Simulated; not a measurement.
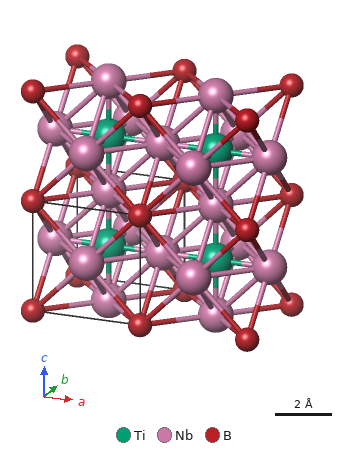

This is the input geometry for a relaxation of solid TiNb₃B (a generated structure, set up in Pm-3m) (coarse preliminary run). Style: ball-and-stick. Shown: the cell of the calculation, repeated 2 × 1 × 2 with one cell outlined, from a free direction.

Method: DFT PBE, scalar-relativistic, plane waves, PAW.

The input:
```yaml
crystal:
  lattice:
    - [4.20194297, 0.0, 0.0]
    - [0.0, 4.20194297, 0.0]
    - [0.0, 0.0, 4.20194297]
  atoms:
    - { symbol: Ti, position: [0.5, 0.5, 0.5] }
    - { symbol: Nb, position: [0.0, 0.5, 0.5] }
    - { symbol: Nb, position: [0.5, 0.0, 0.5] }
    - { symbol: Nb, position: [0.5, 0.5, 0.0] }
    - { symbol: B, position: [0.0, 0.0, 0.0] }
basis:
  ecutwfc: 420
kpoints:
  mp_grid: { grid: [4, 4, 4] }
hamiltonian:
  xc: pbe
scf:
  occupations: { method: gaussian, width: 0.1 }
  lower_state_search: "off"
output:
  forces: true
  stress: true
  eigenvalues: true
relax:
  adjacent_minimum: "off"
  f_tol: 0.04
  max_steps: 70
  cell: { stress_tol: 0.4 }
```

Run as
```bash
dft run input.yaml --threads 1 --pin off --max-ram 2560MiB --backend cpu --events-out ev --progress --plain --runs-dir out
```

> Predict the outcome.

No atom moves by more than 0.005 Å relative to the cell. The volume changes by +28.3 %, with a = b = c 4.202 → 4.566 Å (+8.7 %). Near-neighbour distances that change, for instance: Nb2–Nb3 2.971 → 3.229 Å, Nb2–B5 2.971 → 3.229 Å, Ti1–Nb2 2.101 → 2.283 Å. The space group stays Pm-3m (No. 221). Over 4 accepted moves (5 points after the start) the energy falls by 2.442 eV per cell of the calculation. All forces vanish by symmetry, so only the cell relaxes. The pressure goes from 43.30 to 0.22 GPa. The SCF was repeated once at an unchanged geometry on a basis and grid sized afresh for the cell, which shifted the energy by 17.3 meV per cell of the calculation at most. The run took 7.8 s on 1 thread of AMD EPYC 7R43 64-Core Processor (Zen 3), on a shared host, peak memory 0.44 GiB.

Final geometry:

```
Ti Nb B
1.0
     4.56642    0.00000    0.00000
     0.00000    4.56642    0.00000
     0.00000    0.00000    4.56642
Ti Nb B
1 3 1
Direct
  0.50000 0.50000 0.50000
  0.00000 0.50000 0.50000
  0.50000 0.00000 0.50000
  0.50000 0.50000 0.00000
  0.00000 0.00000 0.00000
```

After the run, drawn alike:

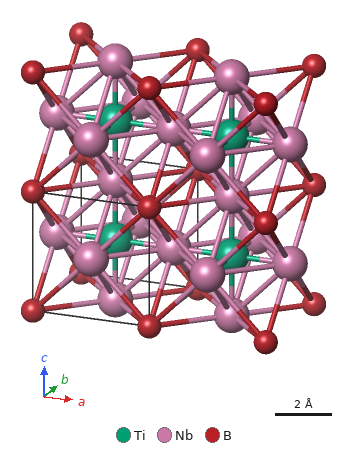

Limits of the set-up: the k-point mesh may be coarse for a cell with partly filled bands.
